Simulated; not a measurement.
Run report: HfH2ClOF3, geometry relaxation (part 1 of 2)

System: HfH2ClOF3.
Method: RKS r2SCANh-D4/def2-SVP.

The input holds or restrains some coordinates. It belongs to a series of runs on one base structure; here: pulled along the bonds that form and break, towards end B. Figures and captions count atoms from 1; the log counts them from 0 in places.

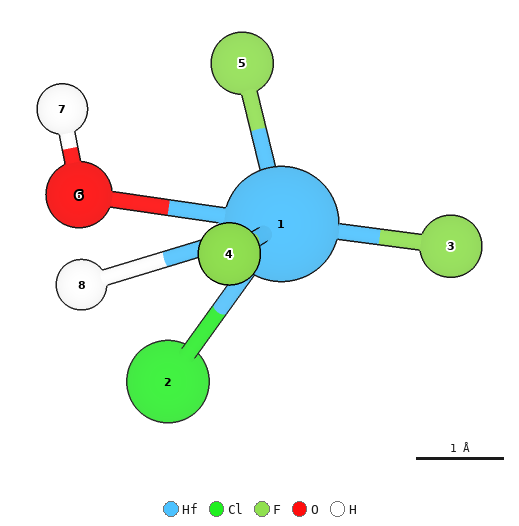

The starting structure (ball-and-stick view, seen at a tilt; atoms are numbered from 1 in the order of the input). Sticks mark near contacts. Bond lengths as drawn: Cl–Hf 2.87 Å, F–Hf 1.98 Å, Hf–O 2.37 Å, H–Hf 2.55 Å and H–O 1.01 Å.

Input file:
```yaml
crystal:
  periodic: [false, false, false]
  atoms:
    - { symbol: Hf, position_ang: [0.0, 0.0, 0.0] }
    - { symbol: Cl, position_ang: [0.0, 0.0, 2.87] }
    - { symbol: F, position_ang: [1.8671, 0.0, -0.6593] }
    - { symbol: F, position_ang: [-0.9326, 1.6157, -0.6593] }
    - { symbol: F, position_ang: [-0.9326, -1.6157, -0.6593] }
    - { symbol: O, position_ang: [-2.2491, 0.0, 0.7473] }
    - { symbol: H, position_ang: [-2.7942, -0.6297, 0.1759] }
    - { symbol: H, position_ang: [-1.5726, 0.0, 2.002] }
basis:
  gaussian: { orbitals: def2-SVP }
hamiltonian:
  xc: r2scanh
  dispersion: d4
relax:
  f_tol: 0.15
  max_steps: 25
  restrain:
    - { distance: [0, 5], at: 2.07, k: 30.0 }
    - { distance: [7, 1], at: 1.37, k: 30.0 }
    - { distance: [0, 1], at: 3.72, k: 30.0 }
    - { distance: [7, 5], at: 2.21, k: 30.0 }
output:
  orbitals: {}
```

Hardware: 4 threads of Intel Xeon @ 2.50GHz (Skylake/Cascade Lake), 32 GiB of memory available, shared host.

Launch command:
```bash
dft run input.yaml --threads 4 --pin off --max-ram 5120MiB --backend cpu --events-out ev --progress --plain --runs-dir out
```

Log:
```
The last accepted step is kept in [file] (removed where the run ends without a failure and the disk answers)
Engine: dft, x86_64-unknown-linux-gnu
Functional definition: r2SCANh
  parameter a = 0.1
  parameter k0 = 0.174
  parameter k1 = 0.065
  parameter a1 = 4.9479
  exchange = (1 - a)*r2scan_x(k0 = k0, k1 = k1, a1 = a1) + a*exact_x
  correlation = r2scan_c
1170 factors; integrals over basis functions are off by at most 5.2e-4 eV
mean field evaluation 1: about -24037.6264 eV, gradient 7.8e1 eV
mean field evaluation 2: about -23808.4036 eV, gradient 3.1e2 eV
mean field evaluation 4: about -24047.5777 eV, gradient 2.6e1 eV
mean field evaluation 8: about -24048.7051 eV, gradient 1.7e-1 eV
mean field evaluation 16: about -24048.7342 eV, gradient 9.6e-5 eV
mean field -24048.73421749 eV, -883.7746816754 hartree, gradient 1.4e-5 eV, S^2 0.000000; 0 other end points of the search recorded, 0 dependent functions left out
the calculation of the forces begins
reference -24048.73424314 eV, -883.7746826179 hartree; 33, 33 occupied and 83, 83 virtual orbitals, 1170 factors
relax step   1: F+E_penalty+E_count = -24048.77764440 eV  Δ(F+E_penalty+E_count) = +0.000e0 eV  max|allowed force component| = 3.519e0 eV/Å  E_restraint = 24.14542579 eV  max|allowed force component, restraints' pulls added| = 2.486e1 eV/Å  Δτ_max = 0.0000 Å  (30 SCF iters, accepted)
  distance Hf 0 - O 5 = 2.3700 Å
  distance H 7 - Cl 1 = 1.7962 Å
  distance Hf 0 - Cl 1 = 2.8700 Å
  distance H 7 - O 5 = 1.4255 Å
these checks for a lower state are left out or cut short: starts, cluster_reference, orbital_swaps, neighbouring_geometries, increment
1170 factors; integrals over basis functions are off by at most 3.7e-4 eV
mean field -24048.36630023 eV, -883.7611609653 hartree, gradient 1.1e-5 eV, S^2 0.000000; 0 other end points of the search recorded, 0 dependent functions left out
[... from here on the field's lines of each further geometry are left out, up to the last ...]
relax step   2: F+E_penalty+E_count = -24048.40846155 eV  Δ(F+E_penalty+E_count) = +3.692e-1 eV  max|allowed force component| = 2.610e0 eV/Å  E_restraint = 9.91035448 eV  max|allowed force component, restraints' pulls added| = 1.743e1 eV/Å  Δτ_max = 0.1934 Å  (36 SCF iters, accepted)
relax step   3: F+E_penalty+E_count = -24048.42030918 eV  Δ(F+E_penalty+E_count) = -1.185e-2 eV  max|allowed force component| = 2.337e0 eV/Å  E_restraint = 2.65143655 eV  max|allowed force component, restraints' pulls added| = 8.012e0 eV/Å  Δτ_max = 0.1948 Å  (34 SCF iters, accepted)
relax step   4: F+E_penalty+E_count = -24049.18144960 eV  Δ(F+E_penalty+E_count) = -7.611e-1 eV  max|allowed force component| = 1.278e0 eV/Å  E_restraint = 0.13155513 eV  max|allowed force component, restraints' pulls added| = 2.112e0 eV/Å  Δτ_max = 0.1944 Å  (34 SCF iters, accepted)
relax step   5: F+E_penalty+E_count = -24049.75893959 eV  Δ(F+E_penalty+E_count) = -5.775e-1 eV  max|allowed force component| = 1.216e0 eV/Å  E_restraint = 0.04415403 eV  max|allowed force component, restraints' pulls added| = 6.180e-1 eV/Å  Δτ_max = 0.1948 Å  (33 SCF iters, accepted)
relax step   6: F+E_penalty+E_count = -24050.18228902 eV  Δ(F+E_penalty+E_count) = -4.233e-1 eV  max|allowed force component| = 1.307e0 eV/Å  E_restraint = 0.02824583 eV  max|allowed force component, restraints' pulls added| = 6.646e-1 eV/Å  Δτ_max = 0.1939 Å  (33 SCF iters, accepted)
relax step   7: F+E_penalty+E_count = -24050.51999042 eV  Δ(F+E_penalty+E_count) = -3.377e-1 eV  max|allowed force component| = 1.269e0 eV/Å  E_restraint = 0.02936892 eV  max|allowed force component, restraints' pulls added| = 5.948e-1 eV/Å  Δτ_max = 0.1937 Å  (32 SCF iters, accepted)
relax step   8: F+E_penalty+E_count = -24050.74313155 eV  Δ(F+E_penalty+E_count) = -2.231e-1 eV  max|allowed force component| = 1.172e0 eV/Å  E_restraint = 0.03995993 eV  max|allowed force component, restraints' pulls added| = 4.571e-1 eV/Å  Δτ_max = 0.1949 Å  (33 SCF iters, accepted)
relax step   9: F+E_penalty+E_count = -24050.83947641 eV  Δ(F+E_penalty+E_count) = -9.634e-2 eV  max|allowed force component| = 1.207e0 eV/Å  E_restraint = 0.04680141 eV  max|allowed force component, restraints' pulls added| = 2.176e-1 eV/Å  Δτ_max = 0.1998 Å  (34 SCF iters, accepted)
relax step  10: F+E_penalty+E_count = -24050.87067409 eV  Δ(F+E_penalty+E_count) = -3.120e-2 eV  max|allowed force component| = 1.372e0 eV/Å  E_restraint = 0.03633526 eV  max|allowed force component, restraints' pulls added| = 7.244e-1 eV/Å  Δτ_max = 0.1936 Å  (33 SCF iters, accepted)
relax step  11: F+E_penalty+E_count = -24050.93416396 eV  Δ(F+E_penalty+E_count) = -6.349e-2 eV  max|allowed force component| = 1.201e0 eV/Å  E_restraint = 0.04474813 eV  max|allowed force component, restraints' pulls added| = 2.810e-1 eV/Å  Δτ_max = 0.1992 Å  (32 SCF iters, accepted)
relax step  12: F+E_penalty+E_count = -24050.94259199 eV  Δ(F+E_penalty+E_count) = -8.428e-3 eV  max|allowed force component| = 1.401e0 eV/Å  E_restraint = 0.03449842 eV  max|allowed force component, restraints' pulls added| = 9.495e-1 eV/Å  Δτ_max = 0.1947 Å  (33 SCF iters, accepted)
relax step  13: F+E_penalty+E_count = -24051.00999485 eV  Δ(F+E_penalty+E_count) = -6.740e-2 eV  max|allowed force component| = 1.110e0 eV/Å  E_restraint = 0.05547321 eV  max|allowed force component, restraints' pulls added| = 1.346e-1 eV/Å  Δτ_max = 0.2000 Å  (32 SCF iters, accepted)
relax step  14: F+E_penalty+E_count = -24050.97553155 eV  Δ(F+E_penalty+E_count) = +3.446e-2 eV  max|allowed force component| = 1.280e0 eV/Å  E_restraint = 0.04109236 eV  max|allowed force component, restraints' pulls added| = 7.865e-1 eV/Å  Δτ_max = 0.1950 Å  (32 SCF iters, rejected (line search))
relax step  15: F+E_penalty+E_count = -24051.01336875 eV  Δ(F+E_penalty+E_count) = -3.374e-3 eV  max|allowed force component| = 1.159e0 eV/Å  E_restraint = 0.05361182 eV  max|allowed force component, restraints' pulls added| = 2.923e-1 eV/Å  Δτ_max = 0.0973 Å  (29 SCF iters, accepted)
relax step  16: F+E_penalty+E_count = -24051.01920357 eV  Δ(F+E_penalty+E_count) = -5.835e-3 eV  max|allowed force component| = 1.156e0 eV/Å  E_restraint = 0.05514290 eV  max|allowed force component, restraints' pulls added| = 1.968e-1 eV/Å  Δτ_max = 0.0685 Å  (28 SCF iters, accepted)
the calculation of the forces begins
reference -24050.98323054 eV, -883.8573313804 hartree; 33, 33 occupied and 83, 83 virtual orbitals, 1170 factors
relax step  17: F+E_penalty+E_count = -24051.02478277 eV  Δ(F+E_penalty+E_count) = -5.579e-3 eV  max|allowed force component| = 1.131e0 eV/Å  E_restraint = 0.05825735 eV  max|allowed force component, restraints' pulls added| = 1.453e-2 eV/Å  Δτ_max = 0.0606 Å  (29 SCF iters, accepted)
  distance Hf 0 - O 5 = 2.0204 Å
  distance H 7 - Cl 1 = 1.3331 Å
  distance Hf 0 - Cl 1 = 3.7138 Å
  distance H 7 - O 5 = 2.2050 Å
1170 factors; integrals over basis functions are off by at most 1.0e-3 eV
mean field evaluation 160: about -24050.9832 eV, gradient 4.7e-4 eV
```

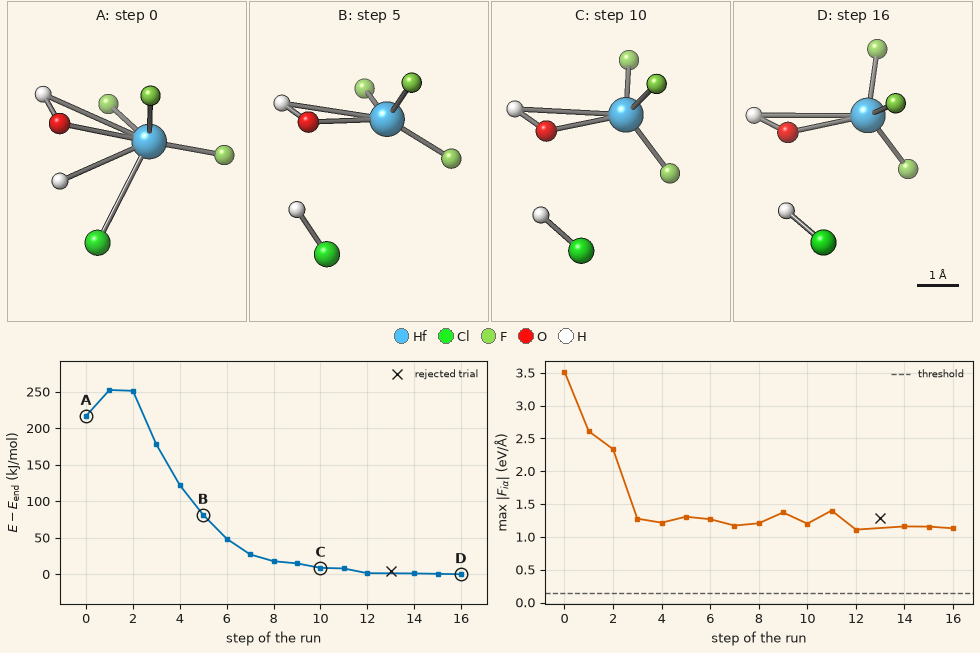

Frames of the restrained relaxation (ball-and-stick view, seen at a tilt) above the curves, on which the letters mark them (the first geometry is step 0 here and step 1 in the log).

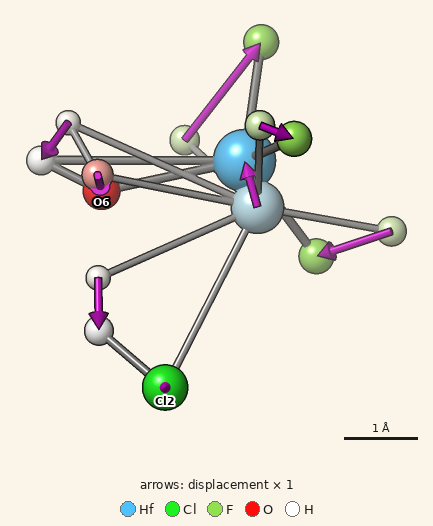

Start (faint) and end (solid) with the displacements as pink arrows, at true length (ball-and-stick view, seen at a tilt). The two geometries are laid on each other by the best rigid fit. The energy falls by 216.8 kJ/mol in 16 geometry steps. The largest force component goes from 3.5 to 1.1 eV/Å. The line search rejected the trial step at point 13 (counted from 0) and went back. F5 moves most after the best rigid fit: 1.77 Å. Largest moves by element: F 1.77 Å, Cl 0.98 Å, O 0.80 Å, H 0.76 Å, Hf 0.67 Å. Among the contacts that change: Hf1–Cl2 2.870 → 3.714 Å, Hf1–H8 2.546 → 3.283 Å, Cl2–H8 1.796 → 1.333 Å, Hf1–O6 2.370 → 2.020 Å. New bonds form: Cl2–H8 (1.80 → 1.33 Å). Bonds break: Hf1–Cl2 (2.87 → 3.71 Å). Among the angles that change: F3–Hf1–O6 178.9° → 111.8°, F5–Hf1–H7 51.9° → 95.1°, F4–Hf1–O6 70.0° → 111.9°. (Atoms are counted from 1 in the order of the input.)

```
mean field -24050.98320514 eV, -883.8573304470 hartree, gradient 2.2e-5 eV, S^2 0.000000; 1 other end points of the search recorded, 0 dependent functions left out
the calculation of the forces begins
reference -24050.98323054 eV, -883.8573313804 hartree; 33, 33 occupied and 83, 83 virtual orbitals, 1170 factors
Total energy: -24051.02480817 eV, -883.8588593300 hartree
Atom 0 at    -0.443119    -0.137670    -0.493240 Å, force    -1.075975    -0.335470     1.124087 eV/Å
Atom 1 at    -0.226763     1.005795     3.033511 Å, force    -0.866330    -0.687940    -0.483928 eV/Å
Atom 2 at     1.245381    -0.837616     0.053289 Å, force    -0.005193    -0.000874    -0.007306 eV/Å
Atom 3 at    -0.388084     1.748792    -0.766108 Å, force     0.005731     0.008141     0.003130 eV/Å
Atom 4 at    -0.829948    -0.897349    -2.192505 Å, force    -0.001068    -0.007003    -0.005965 eV/Å
Atom 5 at    -1.923807    -0.672852     0.772889 Å, force     1.130890     0.460204    -0.806946 eV/Å
Atom 6 at    -2.791283    -1.082605     0.745473 Å, force     0.001709    -0.008649     0.001459 eV/Å
Atom 7 at    -1.256377     0.243806     2.663990 Å, force     0.810234     0.571591     0.175468 eV/Å
Dipole moment:    -0.593185    -0.310198     0.059273 e Å
```

Trajectory as extended XYZ (Å, eV, eV/Å), 17 frames, from step=1 to step=17:
```
8
Properties=species:S:1:pos:R:3:forces:R:3 step=1 energy=-24048.77764
Hf    0.0000    0.0000    0.0000   -3.5187   0.3865   0.2869
Cl    0.0000    0.0000    2.8700   -0.9787   0.0857  -2.5482
F     1.8671    0.0000   -0.6593   -1.6279  -0.0298   0.6032
F    -0.9326    1.6157   -0.6593    2.1694  -1.4099   0.0853
F    -0.9326   -1.6157   -0.6593    1.8470   1.1905  -0.0244
O    -2.2491    0.0000    0.7473    2.1800   0.0367   1.6036
H    -2.7942   -0.6297    0.1759    1.1582   0.5593   2.0339
H    -1.5726    0.0000    2.0020   -1.2293  -0.8190  -2.0403
8
Properties=species:S:1:pos:R:3:forces:R:3 step=2 energy=-24048.40846
Hf   -0.0851    0.0031   -0.1612   -2.1439   0.1582   2.0171
Cl   -0.0834    0.0010    3.0105   -1.8246   0.0445  -2.6095
F     1.8439   -0.0004   -0.6537   -1.5189  -0.0285   0.4211
F    -0.9181    1.6190   -0.6705    1.2537   0.5357  -0.9773
F    -0.9214   -1.6200   -0.6710    1.0237  -0.5444  -1.0561
O    -2.2106    0.0138    0.6314    1.8836  -0.0523   1.3496
H    -2.7938   -0.6378    0.1843    0.6446   0.1831   1.0258
H    -1.4455   -0.0085    2.1475    0.6818  -0.2964  -0.1707
```

The r2SCANh-D4/def2-SVP relaxation behind this (8 atoms in its input) took 1.7 min of wall time on 4 threads of Intel Xeon Platinum 8259CL (Skylake/Cascade Lake). The machine was shared, so the time is rough. The program was a development build.
